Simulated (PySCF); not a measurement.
# H2O: NMR shifts at several levels of theory

Aim: compute the NMR shifts of H2O (`O`) at several levels, and see how far they spread and what each costs.

Programs: PySCF 2.14.0, with density-fitted response routines of our own. Each step states its level of theory. These are calculated values for one molecule in the gas phase, unless marked as measured. Atoms are numbered from 0 throughout.

## Step 1: The molecule as given

3 atoms, charge 0, multiplicity 1; geometry from: GFN2-xTB.

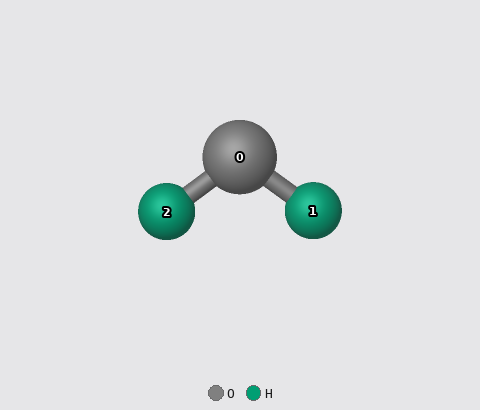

As it starts; oxygen grey, hydrogen teal, atoms numbered.

## Step 2: NMR shieldings: mPW1PW91/def2-QZVP

What the job is given:

```
{"job": {"kind": "nmr", "xc": "mPW1PW91", "basis": "def2-QZVP", "pop": false}, "charge": 0, "multiplicity": 1}
O      0.004291     0.378521    -0.002555
H     -0.768585    -0.189524    -0.011120
H      0.775774    -0.191535     0.001121
```

Level: GIAO mPW1PW91/def2-QZVP NMR shielding, non-relativistic, gas phase.

The run is started by

```sh
$ OMP_NUM_THREADS=1 python probes_run.py task.json out
```

One launch serves the whole session: the jobs run in the order shown.

What it wrote:

```text
coarse grid: 2328 points
cycle   1  E = -76.3704967437  dE = -4.013e-03  |g| = 6.781e-01  |ddm| = 8.503e-01
cycle   2  E = -76.2649466605  dE =  1.056e-01  |g| = 1.031e+00  |ddm| = 7.036e-01
cycle   3  E = -76.4514455678  dE = -1.865e-01  |g| = 2.824e-02  |ddm| = 4.176e-01
cycle   4  E = -76.4515818909  dE = -1.363e-04  |g| = 5.735e-03  |ddm| = 1.615e-02
cycle   5  E = -76.4515863767  dE = -4.486e-06  |g| = 7.111e-04  |ddm| = 2.600e-03
final grid: 21952 points
cycle   6  E = -76.4490507281  dE = -6.560e-05  |g| = 2.314e-03  |ddm| = 4.965e-02
cycle   7  E = -76.4490505570  dE =  1.711e-07  |g| = 2.045e-03  |ddm| = 2.050e-03
cycle   8  E = -76.4490511496  dE = -5.927e-07  |g| = 6.683e-04  |ddm| = 9.530e-04
cycle   9  E = -76.4490512214  dE = -7.181e-08  |g| = 3.000e-05  |ddm| = 2.371e-04
cycle  10  E = -76.4490512216  dE = -1.309e-10  |g| = 3.475e-06  |ddm| = 1.337e-05
converged SCF energy = -76.4490512216

GIAO shielding tensors (ppm)
atom      isotropic    diamagn.    paramagn.     s11        s22        s33       span
  0 O      328.014     381.023     -53.009    300.498    320.866    362.678     62.179
  1 H       30.831      30.580       0.250     23.585     24.925     43.982     20.397
  2 H       30.829      30.577       0.252     23.584     24.925     43.980     20.396
```

It took 1.6 s on 1 thread of Intel Xeon at 2.30GHz, shared host; peak memory 0.39 GiB.

The references, computed at this level on geometries of the same kind, shield at (ppm): ¹⁷O H2O 328.0. Their shielding less the atom's gives the shift. The references are single molecules in the gas phase, so shifts against H2O, NH3, PH3, H3PO4 or CFCl3 are not on the usual liquid scales and can be off by tens of ppm. This molecule is itself the reference for ¹⁷O, where its shift is zero by definition. Atoms listed in one row are averaged.

| atoms | environment | σ (ppm) | δ (ppm) |
| --- | --- | --- | --- |
| H1, H2 | hydrogen on an oxygen | 30.83 | – |
| O0 | oxygen bonded to 2 H | 328.0 | 0.0 |

## Step 3: NMR shieldings: WP04/def2-QZVP

What the job is given:

```
{"job": {"kind": "nmr", "xc": "WP04", "basis": "def2-QZVP", "pop": false}, "charge": 0, "multiplicity": 1}
O      0.004291     0.378521    -0.002555
H     -0.768585    -0.189524    -0.011120
H      0.775774    -0.191535     0.001121
```

With the program's defaults for keys left out, this is: GIAO WP04/def2-QZVP NMR shielding, non-relativistic, gas phase.

What it wrote:

```text
coarse grid: 2328 points
cycle   1  E = -77.8487138357  dE =  7.050e-02  |g| = 9.911e-01  |ddm| = 8.901e-01
cycle   2  E = -77.5041400998  dE =  3.446e-01  |g| = 1.659e+00  |ddm| = 1.059e+00
cycle   3  E = -78.0089565168  dE = -5.048e-01  |g| = 7.096e-02  |ddm| = 7.303e-01
cycle   4  E = -78.0100048798  dE = -1.048e-03  |g| = 8.572e-03  |ddm| = 3.286e-02
cycle   5  E = -78.0100147070  dE = -9.827e-06  |g| = 1.841e-03  |ddm| = 3.563e-03
final grid: 21952 points
cycle   6  E = -78.0061764578  dE = -1.146e-04  |g| = 3.321e-03  |ddm| = 6.762e-02
cycle   7  E = -78.0061764714  dE = -1.355e-08  |g| = 2.262e-03  |ddm| = 3.487e-03
cycle   8  E = -78.0061769376  dE = -4.662e-07  |g| = 1.464e-03  |ddm| = 1.370e-03
cycle   9  E = -78.0061772785  dE = -3.409e-07  |g| = 9.787e-05  |ddm| = 5.354e-04
cycle  10  E = -78.0061772799  dE = -1.389e-09  |g| = 6.292e-06  |ddm| = 4.146e-05
cycle  11  E = -78.0061772799  dE = -7.660e-12  |g| = 3.136e-07  |ddm| = 4.707e-06
converged SCF energy = -78.0061772799

GIAO shielding tensors (ppm)
atom      isotropic    diamagn.    paramagn.     s11        s22        s33       span
  0 O      317.454     381.779     -64.325    287.660    307.243    357.461     69.801
  1 H       30.900      30.562       0.338     23.830     25.417     43.452     19.622
  2 H       30.899      30.560       0.338     23.829     25.417     43.450     19.621
```

It took 1.7 s on 1 thread of Intel Xeon at 2.30GHz, shared host; peak memory 0.39 GiB.

In short: σ O0 317.5, H1 30.90 ppm (means over like atoms).

## Step 4: Nuclear shieldings: B97-2/def2-QZVP

What the job is given:

```
{"job": {"kind": "nmr", "xc": "B97-2", "basis": "def2-QZVP", "pop": false}, "charge": 0, "multiplicity": 1}
O      0.004291     0.378521    -0.002555
H     -0.768585    -0.189524    -0.011120
H      0.775774    -0.191535     0.001121
```

Method: GIAO B97-2/def2-QZVP NMR shielding, non-relativistic, gas phase.

What it wrote:

```text
coarse grid: 2328 points
cycle   1  E = -76.3586885273  dE =  3.268e-03  |g| = 6.894e-01  |ddm| = 8.543e-01
cycle   2  E = -76.2362558050  dE =  1.224e-01  |g| = 1.076e+00  |ddm| = 7.505e-01
cycle   3  E = -76.4432494418  dE = -2.070e-01  |g| = 2.794e-02  |ddm| = 4.549e-01
cycle   4  E = -76.4433881572  dE = -1.387e-04  |g| = 6.369e-03  |ddm| = 1.521e-02
cycle   5  E = -76.4433935916  dE = -5.434e-06  |g| = 9.245e-04  |ddm| = 2.765e-03
final grid: 21952 points
cycle   6  E = -76.4434093019  dE = -8.022e-05  |g| = 2.806e-03  |ddm| = 4.596e-02
cycle   7  E = -76.4434089009  dE =  4.010e-07  |g| = 2.533e-03  |ddm| = 2.116e-03
cycle   8  E = -76.4434098117  dE = -9.108e-07  |g| = 8.309e-04  |ddm| = 1.215e-03
cycle   9  E = -76.4434099250  dE = -1.133e-07  |g| = 2.906e-05  |ddm| = 3.074e-04
cycle  10  E = -76.4434099251  dE = -1.212e-10  |g| = 4.228e-06  |ddm| = 1.265e-05
converged SCF energy = -76.4434099251

GIAO shielding tensors (ppm)
atom      isotropic    diamagn.    paramagn.     s11        s22        s33       span
  0 O      327.096     380.863     -53.767    299.325    320.210    361.754     62.429
  1 H       30.907      30.628       0.279     23.690     25.065     43.967     20.277
  2 H       30.906      30.625       0.281     23.689     25.065     43.965     20.276
```

It took 1.6 s on 1 thread of Intel Xeon at 2.30GHz, shared host; peak memory 0.39 GiB.

In short: σ O0 327.1, H1 30.91 ppm (means over like atoms).

## Step 5: Nuclear shieldings: BHandHLYP/def2-QZVP

What the job is given:

```
{"job": {"kind": "nmr", "xc": "BHandHLYP", "basis": "def2-QZVP", "pop": false}, "charge": 0, "multiplicity": 1}
O      0.004291     0.378521    -0.002555
H     -0.768585    -0.189524    -0.011120
H      0.775774    -0.191535     0.001121
```

With the program's defaults for keys left out, this is: GIAO BHandHLYP/def2-QZVP NMR shielding, non-relativistic, gas phase.

What it wrote:

```text
coarse grid: 2328 points
cycle   1  E = -76.3677315379  dE = -5.457e-02  |g| = 5.923e-01  |ddm| = 8.428e-01
cycle   2  E = -76.3499320283  dE =  1.780e-02  |g| = 6.932e-01  |ddm| = 5.500e-01
cycle   3  E = -76.4300721323  dE = -8.014e-02  |g| = 2.389e-02  |ddm| = 2.665e-01
cycle   4  E = -76.4301679645  dE = -9.583e-05  |g| = 4.013e-03  |ddm| = 9.001e-03
cycle   5  E = -76.4301710827  dE = -3.118e-06  |g| = 4.900e-04  |ddm| = 4.309e-03
final grid: 21952 points
cycle   6  E = -76.4282494296  dE = -2.826e-05  |g| = 1.567e-03  |ddm| = 3.635e-02
cycle   7  E = -76.4282496039  dE = -1.744e-07  |g| = 9.640e-04  |ddm| = 1.861e-03
cycle   8  E = -76.4282497238  dE = -1.199e-07  |g| = 4.150e-04  |ddm| = 5.161e-04
cycle   9  E = -76.4282497530  dE = -2.915e-08  |g| = 2.194e-05  |ddm| = 1.603e-04
cycle  10  E = -76.4282497532  dE = -2.076e-10  |g| = 4.690e-06  |ddm| = 2.362e-05
converged SCF energy = -76.4282497532

GIAO shielding tensors (ppm)
atom      isotropic    diamagn.    paramagn.     s11        s22        s33       span
  0 O      327.139     380.606     -53.467    300.493    317.991    362.934     62.442
  1 H       30.587      30.216       0.370     23.263     24.557     43.940     20.677
  2 H       30.585      30.214       0.372     23.262     24.556     43.938     20.676
```

It took 1.6 s on 1 thread of Intel Xeon at 2.30GHz, shared host; peak memory 0.39 GiB.

Key values: σ O0 327.1, H1 30.59 ppm (means over like atoms).

## Step 6: Shielding tensors: CAM-B3LYP/def2-QZVP

What the job is given:

```
{"job": {"kind": "nmr", "xc": "CAM-B3LYP", "basis": "def2-QZVP", "pop": false}, "charge": 0, "multiplicity": 1}
O      0.004291     0.378521    -0.002555
H     -0.768585    -0.189524    -0.011120
H      0.775774    -0.191535     0.001121
```

With the program's defaults for keys left out, this is: GIAO CAM-B3LYP/def2-QZVP NMR shielding, non-relativistic, gas phase.

What it wrote:

```text
coarse grid: 2328 points
cycle   1  E = -76.3720068839  dE = -4.144e-02  |g| = 6.552e-01  |ddm| = 8.470e-01
cycle   2  E = -76.3279402960  dE =  4.407e-02  |g| = 8.541e-01  |ddm| = 6.149e-01
cycle   3  E = -76.4472249238  dE = -1.193e-01  |g| = 2.796e-02  |ddm| = 3.137e-01
cycle   4  E = -76.4473397332  dE = -1.148e-04  |g| = 4.509e-03  |ddm| = 1.029e-02
cycle   5  E = -76.4473431984  dE = -3.465e-06  |g| = 7.941e-04  |ddm| = 5.221e-03
final grid: 21952 points
cycle   6  E = -76.4447702868  dE = -5.200e-05  |g| = 2.001e-03  |ddm| = 4.634e-02
cycle   7  E = -76.4447704520  dE = -1.653e-07  |g| = 1.231e-03  |ddm| = 2.325e-03
cycle   8  E = -76.4447706217  dE = -1.697e-07  |g| = 6.277e-04  |ddm| = 6.708e-04
cycle   9  E = -76.4447706831  dE = -6.139e-08  |g| = 2.667e-05  |ddm| = 2.107e-04
cycle  10  E = -76.4447706833  dE = -1.893e-10  |g| = 4.966e-06  |ddm| = 2.830e-05
converged SCF energy = -76.4447706833

GIAO shielding tensors (ppm)
atom      isotropic    diamagn.    paramagn.     s11        s22        s33       span
  0 O      330.090     379.660     -49.570    303.000    322.705    364.564     61.564
  1 H       30.695      30.445       0.250     23.441     24.732     43.912     20.471
  2 H       30.694      30.443       0.251     23.440     24.731     43.910     20.470
```

It took 2 s on 1 thread of Intel Xeon at 2.30GHz, shared host; peak memory 0.39 GiB.

In short: σ O0 330.1, H1 30.69 ppm (means over like atoms).

## Step 7: NMR shieldings: wB97X-D/def2-QZVP

What the job is given:

```
{"job": {"kind": "nmr", "xc": "wB97X-D", "basis": "def2-QZVP", "pop": false}, "charge": 0, "multiplicity": 1}
O      0.004291     0.378521    -0.002555
H     -0.768585    -0.189524    -0.011120
H      0.775774    -0.191535     0.001121
```

Method: GIAO wB97X-D/def2-QZVP NMR shielding, non-relativistic, gas phase.

What it wrote:

```text
coarse grid: 2328 points
cycle   1  E = -76.3775417558  dE = -6.040e-02  |g| = 6.461e-01  |ddm| = 8.477e-01
cycle   2  E = -76.3632927288  dE =  1.425e-02  |g| = 7.451e-01  |ddm| = 5.265e-01
cycle   3  E = -76.4507786899  dE = -8.749e-02  |g| = 2.689e-02  |ddm| = 2.383e-01
cycle   4  E = -76.4508899441  dE = -1.113e-04  |g| = 6.069e-03  |ddm| = 2.016e-02
cycle   5  E = -76.4508978759  dE = -7.932e-06  |g| = 1.045e-03  |ddm| = 1.247e-02
final grid: 21952 points
cycle   6  E = -76.4468115716  dE = -5.988e-05  |g| = 2.419e-03  |ddm| = 4.383e-02
cycle   7  E = -76.4468119482  dE = -3.767e-07  |g| = 1.763e-03  |ddm| = 2.998e-03
cycle   8  E = -76.4468123831  dE = -4.349e-07  |g| = 5.091e-04  |ddm| = 6.507e-04
cycle   9  E = -76.4468124273  dE = -4.415e-08  |g| = 4.442e-05  |ddm| = 3.191e-04
cycle  10  E = -76.4468124281  dE = -8.129e-10  |g| = 9.517e-06  |ddm| = 5.703e-05
converged SCF energy = -76.4468124281

GIAO shielding tensors (ppm)
atom      isotropic    diamagn.    paramagn.     s11        s22        s33       span
  0 O      328.304     383.134     -54.830    300.739    320.501    363.673     62.934
  1 H       30.803      30.422       0.381     23.554     24.876     43.978     20.424
  2 H       30.802      30.418       0.384     23.553     24.875     43.976     20.423
```

Run time: 1.5 s. Hardware: 1 thread of Intel Xeon at 2.30GHz, shared host; peak memory 0.39 GiB.

Key values: σ O0 328.3, H1 30.80 ppm (means over like atoms).

[end of part 1 of 2]
